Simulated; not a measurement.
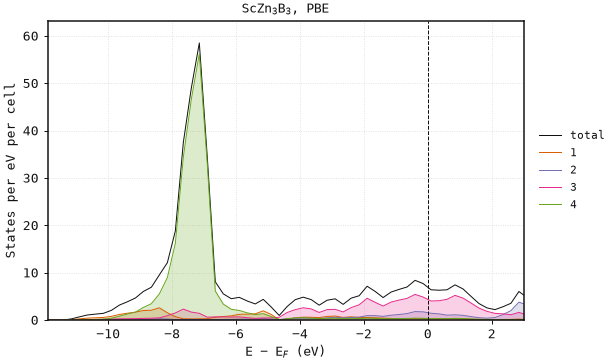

Density of states. Energies are counted from the Fermi level. The partial curves are projected on Löwdin-orthogonalised atomic shells.

The material is ScZn₃B₃, space group P1, 14 atoms in the cell, a cell with substituted atoms.

DFT with PBE, PAW plane waves, no spin polarisation, 6×6×1 k mesh, 420 eV cutoff, Fermi-Dirac smearing of 0.1 eV.

Assign each number in the legend. The candidates: B 2p, B 2s, Sc 3d, Zn 3d.

Answer. 1 is B 2s; 2 is Sc 3d; 3 is B 2p; 4 is Zn 3d.

Metal or insulator, and how many states lie at the Fermi level?

Answer. It is a metal. The density of states at the Fermi level is about 7 per eV and cell (mean within 0.25 eV), or 0.5 per atom.

The structure was built from a prototype or by substitution, so it need not be a known phase. The atoms aren't at rest in this cell (largest force 5.1 eV/Å), so the relaxed material can differ. The cell is at 14 GPa in this functional.

Time and hardware: the run behind this (14 atoms in its input) needed 3.2 min on 2 threads (processor not recorded). The program was a development build.
